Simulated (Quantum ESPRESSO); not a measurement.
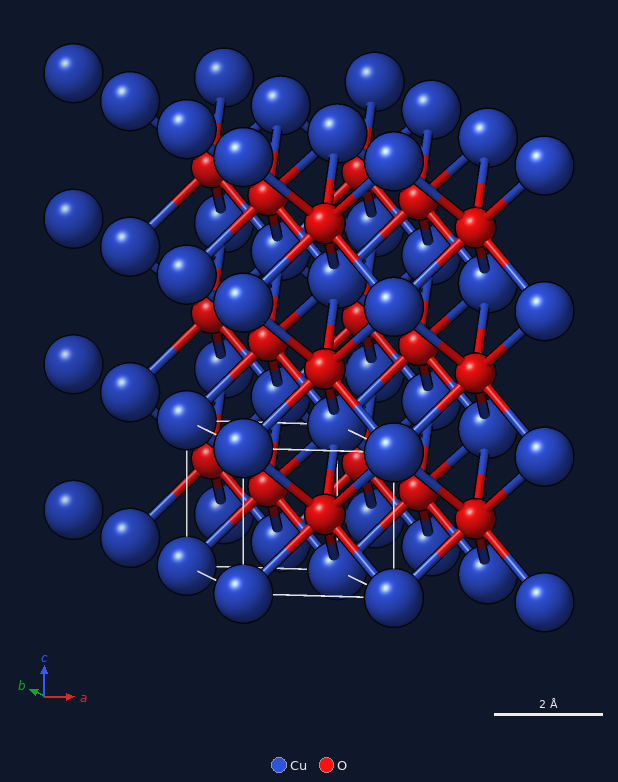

Figure 1. The structure as given in the input (ball-and-stick view of the cell of the calculation, repeated 2 × 3 × 3, seen slightly off an axis). An atom can appear more than once, as a periodic image.

**CuO: band-structure run (part 1 of 3)**

System: CuO (2 atoms in the cell).
Method: Kohn-Sham DFT of a periodic cell, LDA, GBRV 1.5 LDA, no spin polarisation (Quantum ESPRESSO 7.5).

The structure was built on a prototype by a generator; it need not be a known phase.

### Input file
```
&CONTROL
  calculation = 'scf'
  prefix = 'pwscf'
  outdir = './tmp'
  pseudo_dir = './pseudo'
  tprnfor = .true.
  tstress = .true.
  disk_io = 'low'
/
&SYSTEM
  ibrav = 0
  celldm(1) = 8
  nat = 2
  ntyp = 2
  ecutwfc = 56
  ecutrho = 448
  nbnd = 19
  occupations = 'smearing'
  smearing = 'fd'
  degauss = 0.00367493
/
&ELECTRONS
  conv_thr = 4d-10
  electron_maxstep = 120
  mixing_beta = 0.5
/
ATOMIC_SPECIES
Cu    63.5460 cu_lda_v1.2.uspp.F.UPF
O     15.9990 o_lda_v1.2.uspp.F.UPF
CELL_PARAMETERS alat
  0.6699847072874   0.0000000000000   0.0000000000000
 -0.3349923524626   0.5802237769764   0.0000000000000
  0.0000000000000   0.0000000000000   0.6538718795346
ATOMIC_POSITIONS crystal
Cu     0.0000000000    0.0000000000    0.0000000000
O      0.6666666667    0.3333333333    0.5000000000
K_POINTS automatic
11 11 10 0 0 0
```

### File pp_density.in
```
&INPUTPP
  prefix = 'pwscf'
  outdir = './tmp'
  filplot = 'density.dat'
  plot_num = 0
/
&PLOT
  nfile = 1
  filepp(1) = 'density.dat'
  iflag = 3
  output_format = 6
  fileout = 'density.cube'
/
```

### File pp_potential.in
```
&INPUTPP
  prefix = 'pwscf'
  outdir = './tmp'
  filplot = 'potential.dat'
  plot_num = 11
/
&PLOT
  nfile = 1
  filepp(1) = 'potential.dat'
  iflag = 3
  output_format = 6
  fileout = 'potential.cube'
/
```

### File bands.in
```
&CONTROL
  calculation = 'bands'
  prefix = 'pwscf'
  outdir = './tmp'
  pseudo_dir = './pseudo'
  disk_io = 'low'
  verbosity = 'high'
/
&SYSTEM
  ibrav = 0
  celldm(1) = 8
  nat = 2
  ntyp = 2
  ecutwfc = 56
  ecutrho = 448
  nbnd = 19
  occupations = 'smearing'
  smearing = 'fd'
  degauss = 0.00367493
/
&ELECTRONS
  conv_thr = 1d-08
  electron_maxstep = 120
  mixing_beta = 0.5
  diago_full_acc = .true.
  startingwfc = 'random'
/
ATOMIC_SPECIES
Cu    63.5460 cu_lda_v1.2.uspp.F.UPF
O     15.9990 o_lda_v1.2.uspp.F.UPF
CELL_PARAMETERS alat
  0.6699847072874   0.0000000000000   0.0000000000000
 -0.3349923524626   0.5802237769764   0.0000000000000
  0.0000000000000   0.0000000000000   0.6538718795346
ATOMIC_POSITIONS crystal
Cu     0.0000000000    0.0000000000    0.0000000000
O      0.6666666667    0.3333333333    0.5000000000
K_POINTS crystal
60
 0.0000000000  0.0000000000  0.0000000000 1
 0.0833333333  0.0000000000  0.0000000000 1
 0.1666666667  0.0000000000  0.0000000000 1
 0.2500000000  0.0000000000  0.0000000000 1
 0.3333333333  0.0000000000  0.0000000000 1
 0.4166666667  0.0000000000  0.0000000000 1
 0.5000000000  0.0000000000  0.0000000000 1
 0.4444444444  0.1111111111  0.0000000000 1
 0.3888888889  0.2222222222  0.0000000000 1
 0.3333333333  0.3333333333  0.0000000000 1
 0.2916666667  0.2916666667  0.0000000000 1
 0.2500000000  0.2500000000  0.0000000000 1
 0.2083333333  0.2083333333  0.0000000000 1
 0.1666666667  0.1666666667  0.0000000000 1
 0.1250000000  0.1250000000  0.0000000000 1
 0.0833333333  0.0833333333  0.0000000000 1
 0.0416666667  0.0416666667  0.0000000000 1
 0.0000000000  0.0000000000  0.0000000000 1
 0.0000000000  0.0000000000  0.0833333333 1
 0.0000000000  0.0000000000  0.1666666667 1
 0.0000000000  0.0000000000  0.2500000000 1
 0.0000000000  0.0000000000  0.3333333333 1
 0.0000000000  0.0000000000  0.4166666667 1
 0.0000000000  0.0000000000  0.5000000000 1
 0.0714285714  0.0000000000  0.5000000000 1
 0.1428571429  0.0000000000  0.5000000000 1
 0.2142857143  0.0000000000  0.5000000000 1
 0.2857142857  0.0000000000  0.5000000000 1
 0.3571428571  0.0000000000  0.5000000000 1
 0.4285714286  0.0000000000  0.5000000000 1
 0.5000000000  0.0000000000  0.5000000000 1
 0.4583333333  0.0833333333  0.5000000000 1
 0.4166666667  0.1666666667  0.5000000000 1
 0.3750000000  0.2500000000  0.5000000000 1
 0.3333333333  0.3333333333  0.5000000000 1
 0.2962962963  0.2962962963  0.5000000000 1
 0.2592592593  0.2592592593  0.5000000000 1
 0.2222222222  0.2222222222  0.5000000000 1
 0.1851851852  0.1851851852  0.5000000000 1
 0.1481481481  0.1481481481  0.5000000000 1
 0.1111111111  0.1111111111  0.5000000000 1
 0.0740740741  0.0740740741  0.5000000000 1
 0.0370370370  0.0370370370  0.5000000000 1
 0.0000000000  0.0000000000  0.5000000000 1
 0.5000000000  0.0000000000  0.5000000000 1
 0.5000000000  0.0000000000  0.4285714286 1
 0.5000000000  0.0000000000  0.3571428571 1
 0.5000000000  0.0000000000  0.2857142857 1
 0.5000000000  0.0000000000  0.2142857143 1
 0.5000000000  0.0000000000  0.1428571429 1
 0.5000000000  0.0000000000  0.0714285714 1
 0.5000000000  0.0000000000  0.0000000000 1
 0.3333333333  0.3333333333  0.0000000000 1
 0.3333333333  0.3333333333  0.0714285714 1
 0.3333333333  0.3333333333  0.1428571429 1
 0.3333333333  0.3333333333  0.2142857143 1
 0.3333333333  0.3333333333  0.2857142857 1
 0.3333333333  0.3333333333  0.3571428571 1
 0.3333333333  0.3333333333  0.4285714286 1
 0.3333333333  0.3333333333  0.5000000000 1
```

Machine: 1 thread of Arm Neoverse V1, 24 GiB of memory available, shared host.

Run as:
```bash
OMP_NUM_THREADS=1 pw.x -in pw.in > pw.out
OMP_NUM_THREADS=1 pp.x -in pp_density.in > pp_density.out
OMP_NUM_THREADS=1 pp.x -in pp_potential.in > pp_potential.out
OMP_NUM_THREADS=1 pw.x -in bands.in > bands.out
```

### What the program printed
```
This program is part of the open-source Quantum ESPRESSO suite
     for quantum simulation of materials; please cite
         "P. Giannozzi et al., J. Phys.:Condens. Matter 21 395502 (2009);
         "P. Giannozzi et al., J. Phys.:Condens. Matter 29 465901 (2017);
         "P. Giannozzi et al., J. Chem. Phys. 152 154105 (2020);
          URL
     in publications or presentations arising from this work. More details at

     Message from routine setup:
     using ibrav=0 with symmetry is DISCOURAGED, use correct ibrav instead

     G-vector sticks info
     --------------------
     sticks:   dense  smooth     PW     G-vecs:    dense   smooth      PW
     Sum         889     439    139                20771     7351    1305

     Using Slab Decomposition

     bravais-lattice index     =            0
     lattice parameter (alat)  =       8.0000  a.u.
     unit-cell volume          =     130.1437 (a.u.)^3
     number of atoms/cell      =            2
     number of atomic types    =            2
     number of electrons       =        25.00
     number of Kohn-Sham states=           19
     kinetic-energy cutoff     =      56.0000  Ry
     charge density cutoff     =     448.0000  Ry
     scf convergence threshold =      4.0E-10
     mixing beta               =       0.5000
     number of iterations used =            8  plain     mixing
     Exchange-correlation= SLA  PZ   NOGX NOGC
                           (   1   1   0   0   0   0   0)

     celldm(1)=   8.000000  celldm(2)=   0.000000  celldm(3)=   0.000000
     celldm(4)=   0.000000  celldm(5)=   0.000000  celldm(6)=   0.000000

     crystal axes: (cart. coord. in units of alat)
               a(1) = (   0.669985   0.000000   0.000000 )
               a(2) = (  -0.334992   0.580224   0.000000 )
               a(3) = (   0.000000   0.000000   0.653872 )

     reciprocal axes: (cart. coord. in units 2 pi/alat)
               b(1) = (  1.492571  0.861736 -0.000000 )
               b(2) = (  0.000000  1.723473  0.000000 )
               b(3) = (  0.000000 -0.000000  1.529352 )

     PseudoPot. # 1 for Cu read from file:
     cu_lda_v1.2.uspp.F.UPF
     Pseudo is Ultrasoft + core correction, Zval = 19.0
     Generated by new atomic code, or converted to UPF format
     Using radial grid of  867 points,  6 beta functions with:
                l(1) =   0
                l(2) =   0
                l(3) =   1
                l(4) =   1
                l(5) =   2
                l(6) =   2
     Q(r) pseudized with  8 coefficients,  rinner =    1.150   1.150   1.150
                                                       1.150   1.150

     PseudoPot. # 2 for O  read from file:
     o_lda_v1.2.uspp.F.UPF
     Pseudo is Ultrasoft + core correction, Zval =  6.0
     Generated by new atomic code, or converted to UPF format
     Using radial grid of  737 points,  5 beta functions with:
                l(1) =   0
                l(2) =   0
                l(3) =   1
                l(4) =   1
                l(5) =   2
     Q(r) pseudized with  8 coefficients,  rinner =    0.900   0.900   0.900
                                                       0.900   0.900

     atomic species   valence    mass     pseudopotential
     Cu               19.00    63.54600     Cu( 1.00)
     O                 6.00    15.99900     O ( 1.00)

     12 Sym. Ops. (no inversion) found

   Cartesian axes

     site n.     atom                  positions (alat units)
         1        Cu     tau(   1) = (   0.0000000   0.0000000   0.0000000  )
         2        O      tau(   2) = (   0.3349924   0.1934079   0.3269359  )

     number of k points=    96  Fermi-Dirac smearing, width (Ry)=  0.0037
                       cart. coord. in units 2pi/alat
        k(    1) = (   0.0000000   0.0000000   0.0000000), wk =   0.0016529
        k(    2) = (   0.0000000   0.0000000   0.1529352), wk =   0.0033058
        k(    3) = (   0.0000000   0.0000000   0.3058703), wk =   0.0033058
        k(    4) = (   0.0000000   0.0000000   0.4588055), wk =   0.0033058
        k(    5) = (   0.0000000   0.0000000   0.6117406), wk =   0.0033058
        k(    6) = (   0.0000000   0.0000000  -0.7646758), wk =   0.0016529
        k(    7) = (   0.0000000   0.1566794   0.0000000), wk =   0.0099174
        k(    8) = (   0.0000000   0.1566794   0.1529352), wk =   0.0198347
        k(    9) = (   0.0000000   0.1566794   0.3058703), wk =   0.0198347
        k(   10) = (   0.0000000   0.1566794   0.4588055), wk =   0.0198347
        k(   11) = (   0.0000000   0.1566794   0.6117406), wk =   0.0198347
        k(   12) = (   0.0000000   0.1566794  -0.7646758), wk =   0.0099174
        k(   13) = (   0.0000000   0.3133587   0.0000000), wk =   0.0099174
        k(   14) = (   0.0000000   0.3133587   0.1529352), wk =   0.0198347
        k(   15) = (   0.0000000   0.3133587   0.3058703), wk =   0.0198347
        k(   16) = (   0.0000000   0.3133587   0.4588055), wk =   0.0198347
        k(   17) = (   0.0000000   0.3133587   0.6117406), wk =   0.0198347
        k(   18) = (   0.0000000   0.3133587  -0.7646758), wk =   0.0099174
        k(   19) = (   0.0000000   0.4700381   0.0000000), wk =   0.0099174
        k(   20) = (   0.0000000   0.4700381   0.1529352), wk =   0.0198347
        k(   21) = (   0.0000000   0.4700381   0.3058703), wk =   0.0198347
        k(   22) = (   0.0000000   0.4700381   0.4588055), wk =   0.0198347
        k(   23) = (   0.0000000   0.4700381   0.6117406), wk =   0.0198347
        k(   24) = (   0.0000000   0.4700381  -0.7646758), wk =   0.0099174
        k(   25) = (   0.0000000   0.6267174   0.0000000), wk =   0.0099174
        k(   26) = (   0.0000000   0.6267174   0.1529352), wk =   0.0198347
        k(   27) = (   0.0000000   0.6267174   0.3058703), wk =   0.0198347
        k(   28) = (   0.0000000   0.6267174   0.4588055), wk =   0.0198347
        k(   29) = (   0.0000000   0.6267174   0.6117406), wk =   0.0198347
        k(   30) = (   0.0000000   0.6267174  -0.7646758), wk =   0.0099174
        k(   31) = (   0.0000000   0.7833968   0.0000000), wk =   0.0099174
        k(   32) = (   0.0000000   0.7833968   0.1529352), wk =   0.0198347
        k(   33) = (   0.0000000   0.7833968   0.3058703), wk =   0.0198347
        k(   34) = (   0.0000000   0.7833968   0.4588055), wk =   0.0198347
        k(   35) = (   0.0000000   0.7833968   0.6117406), wk =   0.0198347
        k(   36) = (   0.0000000   0.7833968  -0.7646758), wk =   0.0099174
        k(   37) = (   0.1356883   0.2350190   0.0000000), wk =   0.0099174
        k(   38) = (   0.1356883   0.2350190   0.1529352), wk =   0.0198347
        k(   39) = (   0.1356883   0.2350190   0.3058703), wk =   0.0198347
        k(   40) = (   0.1356883   0.2350190   0.4588055), wk =   0.0198347
        k(   41) = (   0.1356883   0.2350190   0.6117406), wk =   0.0198347
        k(   42) = (   0.1356883   0.2350190  -0.7646758), wk =   0.0099174
        k(   43) = (   0.1356883   0.3916984   0.0000000), wk =   0.0198347
        k(   44) = (   0.1356883   0.3916984   0.1529352), wk =   0.0396694
        k(   45) = (   0.1356883   0.3916984   0.3058703), wk =   0.0396694
        k(   46) = (   0.1356883   0.3916984   0.4588055), wk =   0.0396694
        k(   47) = (   0.1356883   0.3916984   0.6117406), wk =   0.0396694
        k(   48) = (   0.1356883   0.3916984  -0.7646758), wk =   0.0198347
        k(   49) = (   0.1356883   0.5483778   0.0000000), wk =   0.0198347
        k(   50) = (   0.1356883   0.5483778   0.1529352), wk =   0.0396694
        k(   51) = (   0.1356883   0.5483778   0.3058703), wk =   0.0396694
        k(   52) = (   0.1356883   0.5483778   0.4588055), wk =   0.0396694
        k(   53) = (   0.1356883   0.5483778   0.6117406), wk =   0.0396694
        k(   54) = (   0.1356883   0.5483778  -0.7646758), wk =   0.0198347
        k(   55) = (   0.1356883   0.7050571   0.0000000), wk =   0.0198347
        k(   56) = (   0.1356883   0.7050571   0.1529352), wk =   0.0396694
        k(   57) = (   0.1356883   0.7050571   0.3058703), wk =   0.0396694
        k(   58) = (   0.1356883   0.7050571   0.4588055), wk =   0.0396694
        k(   59) = (   0.1356883   0.7050571   0.6117406), wk =   0.0396694
        k(   60) = (   0.1356883   0.7050571  -0.7646758), wk =   0.0198347
        k(   61) = (   0.1356883   0.8617365   0.0000000), wk =   0.0099174
        k(   62) = (   0.1356883   0.8617365   0.1529352), wk =   0.0198347
        k(   63) = (   0.1356883   0.8617365   0.3058703), wk =   0.0198347
        k(   64) = (   0.1356883   0.8617365   0.4588055), wk =   0.0198347
        k(   65) = (   0.1356883   0.8617365   0.6117406), wk =   0.0198347
        k(   66) = (   0.1356883   0.8617365  -0.7646758), wk =   0.0099174
        k(   67) = (   0.2713766   0.4700381   0.0000000), wk =   0.0099174
        k(   68) = (   0.2713766   0.4700381   0.1529352), wk =   0.0198347
        k(   69) = (   0.2713766   0.4700381   0.3058703), wk =   0.0198347
        k(   70) = (   0.2713766   0.4700381   0.4588055), wk =   0.0198347
        k(   71) = (   0.2713766   0.4700381   0.6117406), wk =   0.0198347
        k(   72) = (   0.2713766   0.4700381  -0.7646758), wk =   0.0099174
        k(   73) = (   0.2713766   0.6267174   0.0000000), wk =   0.0198347
        k(   74) = (   0.2713766   0.6267174   0.1529352), wk =   0.0396694
        k(   75) = (   0.2713766   0.6267174   0.3058703), wk =   0.0396694
        k(   76) = (   0.2713766   0.6267174   0.4588055), wk =   0.0396694
        k(   77) = (   0.2713766   0.6267174   0.6117406), wk =   0.0396694
        k(   78) = (   0.2713766   0.6267174  -0.7646758), wk =   0.0198347
        k(   79) = (   0.2713766   0.7833968   0.0000000), wk =   0.0198347
        k(   80) = (   0.2713766   0.7833968   0.1529352), wk =   0.0396694
        k(   81) = (   0.2713766   0.7833968   0.3058703), wk =   0.0396694
        k(   82) = (   0.2713766   0.7833968   0.4588055), wk =   0.0396694
        k(   83) = (   0.2713766   0.7833968   0.6117406), wk =   0.0396694
        k(   84) = (   0.2713766   0.7833968  -0.7646758), wk =   0.0198347
        k(   85) = (   0.4070649   0.7050571   0.0000000), wk =   0.0099174
        k(   86) = (   0.4070649   0.7050571   0.1529352), wk =   0.0198347
        k(   87) = (   0.4070649   0.7050571   0.3058703), wk =   0.0198347
        k(   88) = (   0.4070649   0.7050571   0.4588055), wk =   0.0198347
        k(   89) = (   0.4070649   0.7050571   0.6117406), wk =   0.0198347
        k(   90) = (   0.4070649   0.7050571  -0.7646758), wk =   0.0099174
        k(   91) = (   0.4070649   0.8617365   0.0000000), wk =   0.0099174
        k(   92) = (   0.4070649   0.8617365   0.1529352), wk =   0.0198347
        k(   93) = (   0.4070649   0.8617365   0.3058703), wk =   0.0198347
        k(   94) = (   0.4070649   0.8617365   0.4588055), wk =   0.0198347
        k(   95) = (   0.4070649   0.8617365   0.6117406), wk =   0.0198347
        k(   96) = (   0.4070649   0.8617365  -0.7646758), wk =   0.0099174

     Dense  grid:    20771 G-vectors     FFT dimensions: (  40,  40,  36)

     Smooth grid:     7351 G-vectors     FFT dimensions: (  25,  25,  25)

     Check: negative core charge=   -0.000002

     Initial potential from superposition of free atoms

     starting charge      24.0000, renormalised to      25.0000
     Starting wfcs are   17 randomized atomic wfcs +    2 random wfcs

     Self-consistent Calculation

     iteration #  1     ecut=    56.00 Ry     beta= 0.50
     Davidson diagonalization with overlap
     ethr =  1.00E-02,  avg # of iterations =  5.0

     total energy              =    -434.51048703 Ry
     estimated scf accuracy    <       2.26625865 Ry
```

Timing: the LDA band structure behind this (2 atoms in its input) took 41 s of wall time on one thread of Arm Neoverse V1. The machine was shared with other jobs, which can slow a run.
